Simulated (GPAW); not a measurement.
# In chain with an O atom bridging one bond: current against bias, fitted and tested on a withheld row

System: In chain with an O atom bridging one bond, 10 In and 1 O in the cell. Cell as run: a = 9.000, b = 9.000, c = 29.700 Å, angles 90.0, 90.0, 90.0°, 11 atoms. From the study “Ballistic transport through an In chain with an O atom bridging one bond, cheap and dear”.

Method: GPAW LCAO, PAW setups; Landauer transmission from Green's functions with principal layers (ASE), zero bias; GPAW LCAO, PAW setups; Landauer transmission from Green's functions with principal layers (ASE), zero bias (GPAW 26.7.0). Settings shared by all rows: DZP basis, PBE, grid spacing 0.18 Å, smearing width 0.1 eV, energies (-3, 3, 0.075) eV, broadening 0.0001 eV, 1×1×3 SCF mesh, 13 k-points along the leads, period 8.85 Å, temperature 77 K. The geometry was built from estimated bond lengths and not relaxed, so the numbers describe this model structure. Spin-orbit coupling is left out, which matters for the heavy atoms here. The currents use the zero-bias T(E) throughout, which holds only while the bias is small against the distance to the nearest feature.

Current through one cell, from the zero-bias transmission. not self-consistent under bias; the bias window is split evenly.

Computed values, one withheld:

| bias (V) | current (μA) |
| --- | --- |
| 0.1 | 4.76 |
| 0.2 | 9.45 |
| 0.5 | 21.94 |
| 1 | ? |
| 1.5 | 55.83 |
| 2 | 73.19 |

**Question.** What current should the row at bias = 1 V hold? Fit a suitable law to the other rows.

**Law.** With a transmission fixed at zero bias and a window split evenly, the current is odd in the bias: the first term is the conductance and the next ones follow the change of the transmission across the window. In symbols, I = c1 V + c3 V³ + c5 V⁵, with current in μA.

**Fit.** Least squares on 5 rows gives c1 = 45.6776, c3 = -5.6831 and c5 = 0.85322.

| bias (V) | computed | fit | computed − fit |
| --- | --- | --- | --- |
| 0.1 | 4.76 | 4.562 | 0.198 |
| 0.2 | 9.45 | 9.090 | 0.360 |
| 0.5 | 21.94 | 22.155 | -0.215 |
| 1.5 | 55.83 | 55.815 | 0.015 |
| 2 | 73.19 | 73.193 | -0.003 |

In this fit the linear term is a conductance of 0.59 G₀ (G₀ = 77.48 μS).

**Prediction.** At bias = 1 V the law predicts 40.848 μA. The computed value is 39.07 μA, 1.778 below the prediction (4.4 % of it). The row lies between fitted rows, so this is an interpolation. The miss is 8.6 times the rms residual of the fit, 0.207.

So the prediction fails: the law follows the fitted rows but not this one.

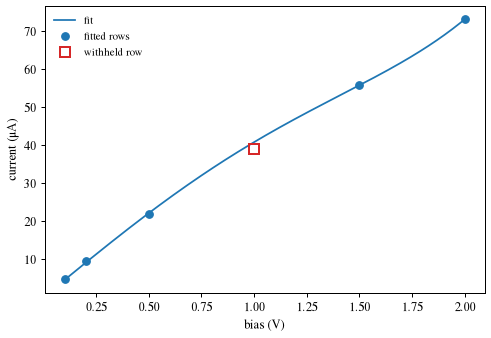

The rows, the fitted law and the withheld row.

Cost of the run (GPAW, transmission, PBE, LCAO, In10O, 11 atoms, k-mesh 1×1×3, basis dzp, transverse mesh 1×1): 2 min of wall time on 1 thread of Arm Neoverse N1, shared host.

[Hosts, paths, dates, database ids (printed as entryN), source tags and the programs' standing remarks are cut or masked in the printed files.]
